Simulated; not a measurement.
**CH2NSn: geometry relaxation**

System: CH2NSn, multiplicity 2.
Method: PBE0/def2-SVP, UKS, core potentials def2-SVP.

Figures and captions count atoms from 1; the log counts them from 0 in places.

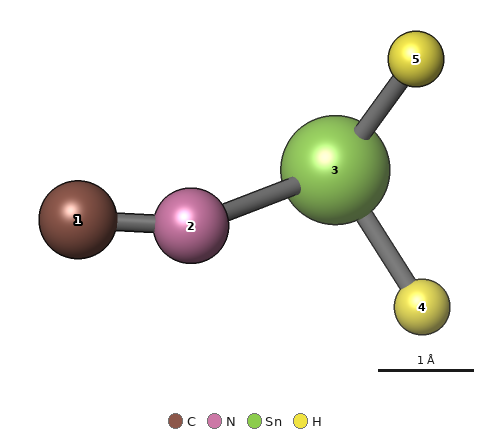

Figure 1. The input geometry (ball-and-stick view, seen at a tilt; atoms are numbered from 1 in the order of the input). Sticks mark near contacts.

Summary

- outcome: converged
- total energy: −308.087999 hartree
- basis functions: 64
- largest force: 0.003 eV/Å
- ⟨S²⟩: 0.752
- SCF solution under orbital rotations: stable
- dipole moment: 4.66 D
- hardware: 1 thread of Arm Neoverse V1, 24 GiB of memory available, shared host
- wall time: 32 s
- peak memory: 0.16 GiB

Input file
```yaml
crystal:
  periodic: [false, false, false]
  atoms:
    - {symbol: C, position_ang: [1.069400, -1.201300, 0.724700]}
    - {symbol: N, position_ang: [0.608600, -0.217300, 0.215700]}
    - {symbol: Sn, position_ang: [-1.068500, 0.526400, -0.649600]}
    - {symbol: H, position_ang: [-0.474600, 1.299100, -2.067100]}
    - {symbol: H, position_ang: [-1.663100, 1.659000, 0.502600]}
basis:
  gaussian:
    orbitals: def2-SVP
total_charge: 0
hamiltonian:
  xc: {name: PBE0}
magnetization:
  spin_polarized: true
  initial_magnetization: 1
relax: {}
```

Command:
```bash
dft run molecule.yaml --threads 1 --pin off --max-ram 3480MiB --events-out events.jsonl --progress --plain --runs-dir runs
```

What the program printed
```
The last accepted step is kept in runs//last_step.txt (removed where the run ends without a failure and the disk answers)
Functional definition: PBE0
  name "PBE0"
  parameter a = 0.25
  parameter kappa = 0.804
  parameter beta = 0.06672455060314922
  exchange = (1 - a)*pbe_x(kappa = kappa, mu = beta*pi^2/3) + a*exact_x
  correlation = pbe_c(beta = beta)
806 factors; integrals over basis functions are off by at most 3.2e-4 eV
mean field evaluation 1: about -8379.8165 eV, gradient 2.7e1 eV
mean field evaluation 2: about -8372.6162 eV, gradient 4.5e1 eV
mean field evaluation 4: about -8383.2485 eV, gradient 4.6e0 eV
mean field evaluation 8: about -8383.3892 eV, gradient 8.6e-2 eV
mean field evaluation 16: about -8383.3894 eV, gradient 2.0e-4 eV
mean field -8383.38937417 eV, -308.0838770353 hartree, gradient 4.3e-5 eV, S^2 0.752063; 0 other end points of the search recorded, 0 dependent functions left out
the calculation of the forces begins
reference -8383.38939958 eV, -308.0838779693 hartree; 19, 18 occupied and 45, 46 virtual orbitals, 806 factors
relax step   1: F+E_penalty+E_count = -8383.38937417 eV  Δ(F+E_penalty+E_count) = +0.000e0 eV  max|allowed force component| = 1.851e0 eV/Å  Δτ_max = 0.0000 Å  (32 SCF iters, accepted)
these checks for a lower state are left out or cut short: starts, cluster_reference, orbital_swaps, neighbouring_geometries, increment
806 factors; integrals over basis functions are off by at most 3.2e-4 eV
mean field -8383.43804916 eV, -308.0856658081 hartree, gradient 1.1e-5 eV, S^2 0.752021; 0 other end points of the search recorded, 0 dependent functions left out
the calculation of the forces begins
reference -8383.43807469 eV, -308.0856667465 hartree; 19, 18 occupied and 45, 46 virtual orbitals, 806 factors
relax step   2: F+E_penalty+E_count = -8383.43804916 eV  Δ(F+E_penalty+E_count) = -4.867e-2 eV  max|allowed force component| = 3.335e-1 eV/Å  Δτ_max = 0.0521 Å  (34 SCF iters, accepted)
these checks for a lower state are left out or cut short: starts, cluster_reference, orbital_swaps, neighbouring_geometries, increment
806 factors; integrals over basis functions are off by at most 3.3e-4 eV
mean field evaluation 32: about -8383.4586 eV, gradient 4.1e-4 eV
mean field -8383.45863919 eV, -308.0864224779 hartree, gradient 1.1e-5 eV, S^2 0.752064; 0 other end points of the search recorded, 0 dependent functions left out
the calculation of the forces begins
reference -8383.45866469 eV, -308.0864234151 hartree; 19, 18 occupied and 45, 46 virtual orbitals, 806 factors
relax step   3: F+E_penalty+E_count = -8383.45863919 eV  Δ(F+E_penalty+E_count) = -2.059e-2 eV  max|allowed force component| = 2.758e-1 eV/Å  Δτ_max = 0.0460 Å  (34 SCF iters, accepted)
these checks for a lower state are left out or cut short: starts, cluster_reference, orbital_swaps, neighbouring_geometries, increment
806 factors; integrals over basis functions are off by at most 3.3e-4 eV
mean field -8383.43965465 eV, -308.0857248088 hartree, gradient 2.4e-5 eV, S^2 0.752158; 0 other end points of the search recorded, 0 dependent functions left out
the calculation of the forces begins
reference -8383.43968032 eV, -308.0857257523 hartree; 19, 18 occupied and 45, 46 virtual orbitals, 806 factors
relax step   4: F+E_penalty+E_count = -8383.43965465 eV  Δ(F+E_penalty+E_count) = +1.898e-2 eV  max|allowed force component| = 2.092e0 eV/Å  Δτ_max = 0.1438 Å  (37 SCF iters, rejected (line search))
these checks for a lower state are left out or cut short: starts, cluster_reference, orbital_swaps, neighbouring_geometries, increment
806 factors; integrals over basis functions are off by at most 3.3e-4 eV
mean field -8383.48384608 eV, -308.0873488141 hartree, gradient 1.0e-5 eV, S^2 0.752023; 0 other end points of the search recorded, 0 dependent functions left out
the calculation of the forces begins
reference -8383.48387160 eV, -308.0873497519 hartree; 19, 18 occupied and 45, 46 virtual orbitals, 806 factors
relax step   5: F+E_penalty+E_count = -8383.48384608 eV  Δ(F+E_penalty+E_count) = -2.521e-2 eV  max|allowed force component| = 1.729e-1 eV/Å  Δτ_max = 0.0718 Å  (34 SCF iters, accepted)
these checks for a lower state are left out or cut short: starts, cluster_reference, orbital_swaps, neighbouring_geometries, increment
806 factors; integrals over basis functions are off by at most 3.3e-4 eV
mean field -8383.50039608 eV, -308.0879570152 hartree, gradient 9.9e-6 eV, S^2 0.751955; 0 other end points of the search recorded, 0 dependent functions left out
the calculation of the forces begins
reference -8383.50042176 eV, -308.0879579591 hartree; 19, 18 occupied and 45, 46 virtual orbitals, 806 factors
relax step   6: F+E_penalty+E_count = -8383.50039608 eV  Δ(F+E_penalty+E_count) = -1.655e-2 eV  max|allowed force component| = 1.157e-1 eV/Å  Δτ_max = 0.0997 Å  (33 SCF iters, accepted)
these checks for a lower state are left out or cut short: starts, cluster_reference, orbital_swaps, neighbouring_geometries, increment
806 factors; integrals over basis functions are off by at most 3.3e-4 eV
mean field evaluation 64: about -8383.5015 eV, gradient 2.7e-5 eV
mean field -8383.50150144 eV, -308.0879976367 hartree, gradient 2.7e-5 eV, S^2 0.751936; 0 other end points of the search recorded, 0 dependent functions left out
the calculation of the forces begins
reference -8383.50152712 eV, -308.0879985803 hartree; 19, 18 occupied and 45, 46 virtual orbitals, 806 factors
relax step   7: F+E_penalty+E_count = -8383.50150144 eV  Δ(F+E_penalty+E_count) = -1.105e-3 eV  max|allowed force component| = 1.492e-2 eV/Å  Δτ_max = 0.0276 Å  (32 SCF iters, accepted)
these checks for a lower state are left out or cut short: starts, cluster_reference, orbital_swaps, neighbouring_geometries, increment
806 factors; integrals over basis functions are off by at most 3.3e-4 eV
mean field -8383.50151851 eV, -308.0879982639 hartree, gradient 2.2e-5 eV, S^2 0.751933; 0 other end points of the search recorded, 0 dependent functions left out
the calculation of the forces begins
reference -8383.50154419 eV, -308.0879992075 hartree; 19, 18 occupied and 45, 46 virtual orbitals, 806 factors
relax step   8: F+E_penalty+E_count = -8383.50151851 eV  Δ(F+E_penalty+E_count) = -1.707e-5 eV  max|allowed force component| = 3.180e-3 eV/Å  Δτ_max = 0.0027 Å  (27 SCF iters, accepted)
```

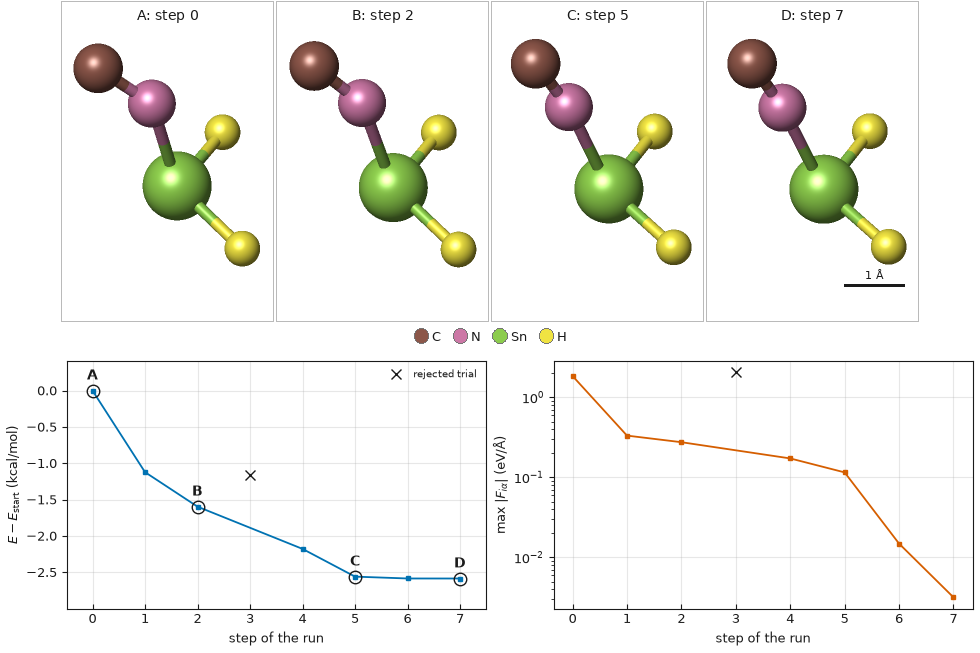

Figure 2. Frames of the relaxation (ball-and-stick view, seen at a tilt) above the curves, on which the letters mark them (the first geometry is step 0 here and step 1 in the log).

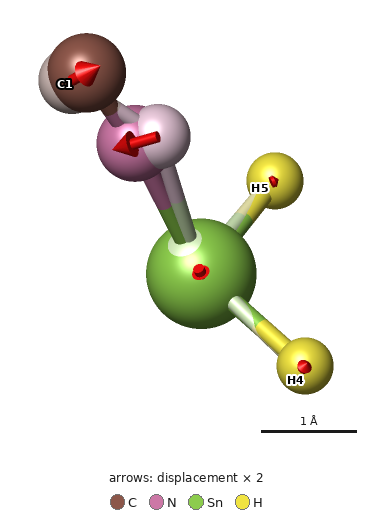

Figure 3. Start (faint) and end (solid) with the displacements as red arrows, magnified 2 times (ball-and-stick view, seen at a tilt). The two geometries are laid on each other by the best rigid fit. Over 7 geometry steps the energy falls by 2.59 kcal/mol. Largest force component: 1.9 eV/Å at the start, 0.0032 eV/Å at the end. The line search rejected the trial step at point 3 (counted from 0) and went back. The largest move after the best rigid fit is that of N2, 0.28 Å. By element the largest moves are N 0.28 Å, C 0.22 Å, Sn 0.09 Å, H 0.06 Å. Distances before and after: N2–Sn3 2.028 → 2.066 Å, C1–N2 1.200 → 1.180 Å. Among the angles that change: C1–N2–Sn3 143.1° → 174.1°. (Atoms are counted from 1 in the order of the input.)

```
806 factors; integrals over basis functions are off by at most 3.3e-4 eV
mean field -8383.50151851 eV, -308.0879982639 hartree, gradient 2.2e-5 eV, S^2 0.751933; 1 other end points of the search recorded, 0 dependent functions left out
the calculation of the forces begins
reference -8383.50154419 eV, -308.0879992075 hartree; 19, 18 occupied and 45, 46 virtual orbitals, 806 factors
Total energy: -8383.50154419 eV, -308.0879992075 hartree
Atom 0 at     1.257620    -1.090096     0.728187 Å, force     0.000191    -0.000041     0.000044 eV/Å
Atom 1 at     0.425201    -0.421258     0.224945 Å, force    -0.000678     0.000725    -0.000456 eV/Å
Atom 2 at    -1.143576     0.570595    -0.682143 Å, force     0.000258     0.003180    -0.000355 eV/Å
Atom 3 at    -0.413978     1.305795    -2.060289 Å, force    -0.000058    -0.001914     0.000870 eV/Å
Atom 4 at    -1.653467     1.700864     0.515600 Å, force     0.000287    -0.001950    -0.000103 eV/Å
Dipole moment:    -0.743367     0.455298    -0.427592 e Å
```

Trajectory as extended XYZ (Å, eV, eV/Å), 8 frames, from step=1 to step=8
```
5
Properties=species:S:1:pos:R:3:forces:R:3 step=1 energy=-8383.38937
C     1.0694   -1.2013    0.7247   -0.3746   1.3821  -0.6224
N     0.6086   -0.2173    0.2157    0.9979  -1.8514   1.0265
Sn   -1.0685    0.5264   -0.6496   -0.5698   0.4310  -0.3624
H    -0.4746    1.2991   -2.0671   -0.0075   0.0170  -0.0919
H    -1.6631    1.6590    0.5026   -0.0459   0.0213   0.0502
5
Properties=species:S:1:pos:R:3:forces:R:3 step=2 energy=-8383.43805
C     1.1082   -1.2188    0.7350    0.0878   0.2777  -0.0555
N     0.6114   -0.2593    0.2464   -0.1438  -0.3335   0.0454
Sn   -1.0692    0.5560   -0.6586   -0.0272   0.0992  -0.0434
H    -0.4909    1.3137   -2.1031    0.0241  -0.0212   0.0867
H    -1.6877    1.6742    0.5066    0.0591  -0.0222  -0.0333
5
Properties=species:S:1:pos:R:3:forces:R:3 step=3 energy=-8383.45864
C     1.1472   -1.1998    0.7362    0.0757   0.1925  -0.0308
N     0.5754   -0.2877    0.2426   -0.2758  -0.1954  -0.0527
Sn   -1.1015    0.5517   -0.6687    0.1994   0.0513   0.0695
H    -0.4739    1.3168   -2.0844    0.0014  -0.0281   0.0147
H    -1.6754    1.6850    0.5005   -0.0007  -0.0203  -0.0009
5
Properties=species:S:1:pos:R:3:forces:R:3 step=4 energy=-8383.43966 accepted=F
C     1.2555   -1.1454    0.7384   -2.0925   2.0752  -1.3501
N     0.4639   -0.3779    0.2318    1.8368  -1.9735   1.2220
Sn   -1.1529    0.5700   -0.6846    0.3101  -0.0819   0.1273
H    -0.4286    1.3116   -2.0654   -0.0317  -0.0148  -0.0010
H    -1.6661    1.7075    0.5061   -0.0226  -0.0051   0.0019
5
Properties=species:S:1:pos:R:3:forces:R:3 step=5 energy=-8383.48385
C     1.1918   -1.1687    0.7385    0.0136   0.1615  -0.0448
N     0.5212   -0.3341    0.2352   -0.1079  -0.1729   0.0082
Sn   -1.1137    0.5615   -0.6730    0.0804   0.0252   0.0253
H    -0.4568    1.3153   -2.0783    0.0116  -0.0105   0.0032
H    -1.6707    1.6919    0.5039    0.0023  -0.0033   0.0081
5
Properties=species:S:1:pos:R:3:forces:R:3 step=6 energy=-8383.50040
C     1.2441   -1.1118    0.7338   -0.0794   0.1065  -0.0622
N     0.4475   -0.4008    0.2268    0.0760  -0.1157   0.0612
Sn   -1.1351    0.5685   -0.6801   -0.0066   0.0143  -0.0034
H    -0.4271    1.3107   -2.0654    0.0097  -0.0045  -0.0024
H    -1.6576    1.6992    0.5112    0.0004  -0.0006   0.0068
5
Properties=species:S:1:pos:R:3:forces:R:3 step=7 energy=-8383.50150
C     1.2564   -1.0922    0.7290   -0.0120   0.0129  -0.0085
N     0.4273   -0.4195    0.2250    0.0145  -0.0149   0.0097
Sn   -1.1427    0.5700   -0.6819   -0.0035   0.0104  -0.0028
H    -0.4155    1.3067   -2.0608    0.0003  -0.0042   0.0022
H    -1.6537    1.7009    0.5150    0.0007  -0.0042  -0.0006
5
Properties=species:S:1:pos:R:3:forces:R:3 step=8 energy=-8383.50152
C     1.2576   -1.0901    0.7282    0.0002   0.0000   0.0000
N     0.4252   -0.4213    0.2249   -0.0007   0.0007  -0.0005
Sn   -1.1436    0.5706   -0.6821    0.0003   0.0032  -0.0004
H    -0.4140    1.3058   -2.0603   -0.0001  -0.0019   0.0009
H    -1.6535    1.7009    0.5156    0.0003  -0.0019  -0.0001
```

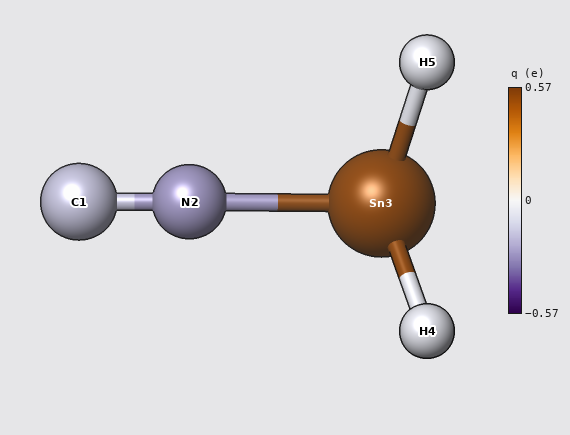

Figure 4. Mulliken charges, as the colour of each atom (ball-and-stick view, seen on its broad side; atoms are numbered from 1 in the order of the input). By element: C −0.16, N −0.27, Sn +0.54 and H −0.05 e.
